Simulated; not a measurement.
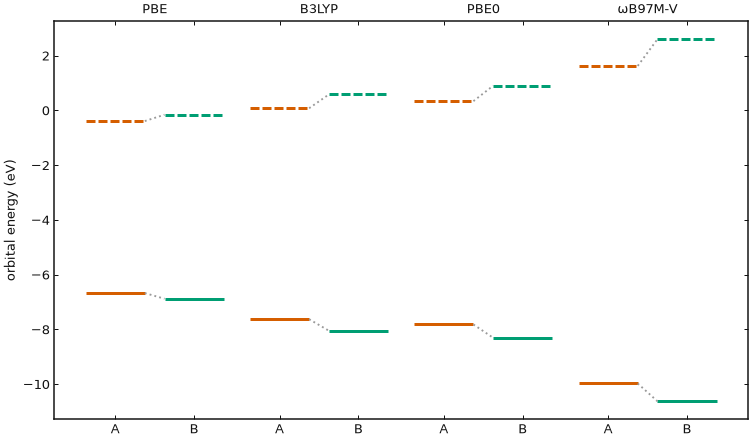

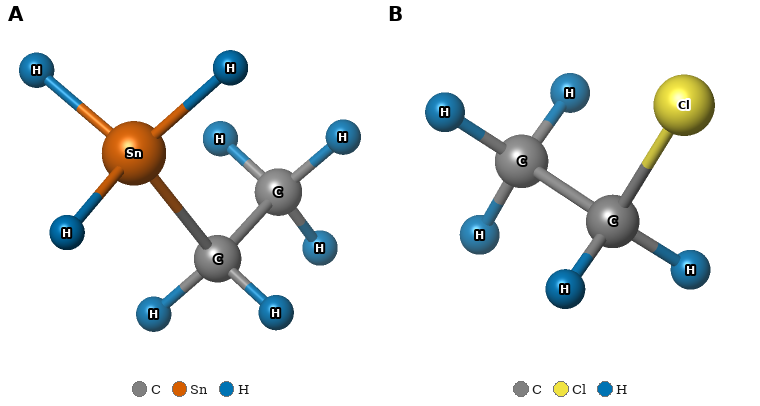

One change: A, C₂H₈Sn (SMILES C[CH2][SnH3]), becomes B, C₂H₅Cl (SMILES CCCl). SnH₃ on C is replaced by Cl. HOMO (solid) and LUMO (dashed) computed in def2-TZVPP at PBE0-D4/def2-TZVP geometries, both minima by their frequencies, gas phase. Empty levels above zero depend strongly on the basis.

Question: What does the change do to HOMO and LUMO?

Answer: PBE: the HOMO falls by 0.21 eV, the LUMO rises by 0.23 eV, and the separation goes from 6.28 to 6.72 eV. B3LYP: the HOMO falls by 0.42 eV, the LUMO rises by 0.50 eV, and the separation goes from 7.71 to 8.63 eV. PBE0: the HOMO falls by 0.49 eV, the LUMO rises by 0.56 eV, and the separation goes from 8.16 to 9.21 eV. ωB97M-V: the HOMO falls by 0.65 eV, the LUMO rises by 0.98 eV, and the separation goes from 11.60 to 13.23 eV.

Question: Do the functionals agree on the effect?

Answer: They agree on the direction for both levels; the HOMO shift lies between −0.65 and −0.21 eV and the LUMO shift between 0.23 and 0.98 eV, while the separations themselves differ by up to 6.5 eV between functionals.

Note: core potentials past krypton; spin-orbit coupling is left out, and with Sn it can shift these values.
